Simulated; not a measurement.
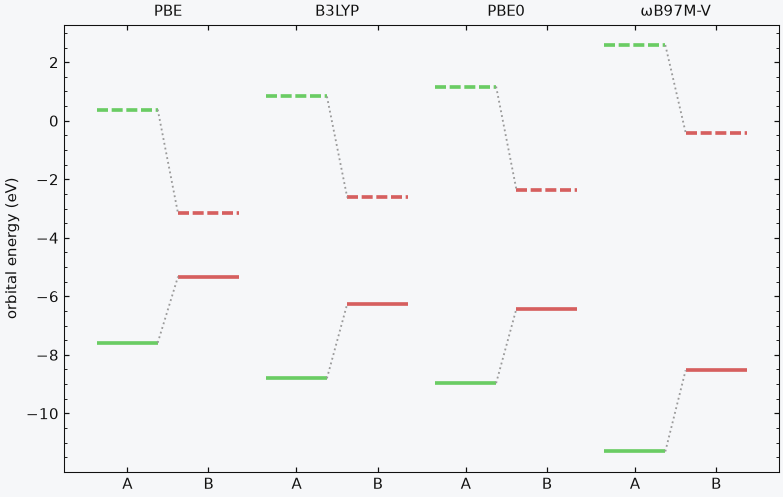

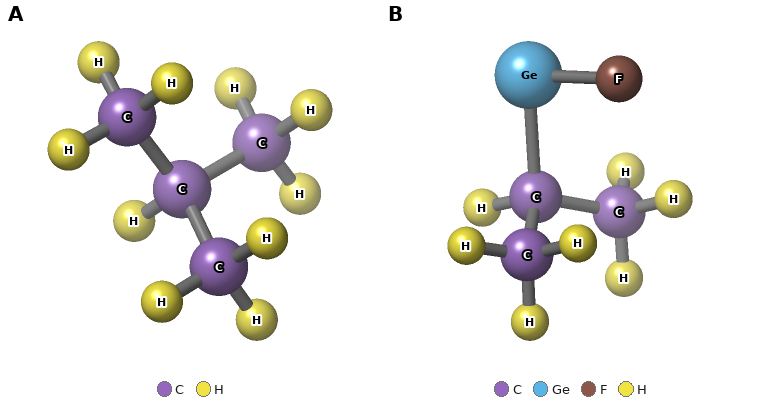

One change: A, C₄H₁₀ (SMILES CC(C)C), becomes B, C₃H₇FGe (SMILES C[CH](C)[Ge][F]). CH₃ on C is replaced by GeF (bound through Ge). HOMO (solid) and LUMO (dashed) computed in def2-TZVPP at PBE0-D4/def2-TZVP geometries, both minima by their frequencies, gas phase. Empty levels above zero depend strongly on the basis.

Question: What does the change do to HOMO and LUMO?

Answer: PBE: the HOMO rises by 2.26 eV, the LUMO falls by 3.55 eV, and the separation goes from 7.97 to 2.16 eV. B3LYP: the HOMO rises by 2.55 eV, the LUMO falls by 3.45 eV, and the separation goes from 9.63 to 3.64 eV. PBE0: the HOMO rises by 2.55 eV, the LUMO falls by 3.53 eV, and the separation goes from 10.14 to 4.06 eV. ωB97M-V: the HOMO rises by 2.77 eV, the LUMO falls by 2.99 eV, and the separation goes from 13.89 to 8.12 eV.

Question: Do the functionals agree on the effect?

Answer: They agree on the direction for both levels; the HOMO shift lies between 2.26 and 2.77 eV and the LUMO shift between −3.55 and −2.99 eV, while the separations themselves differ by up to 6.0 eV between functionals.

Note: one conformer of each flexible molecule.
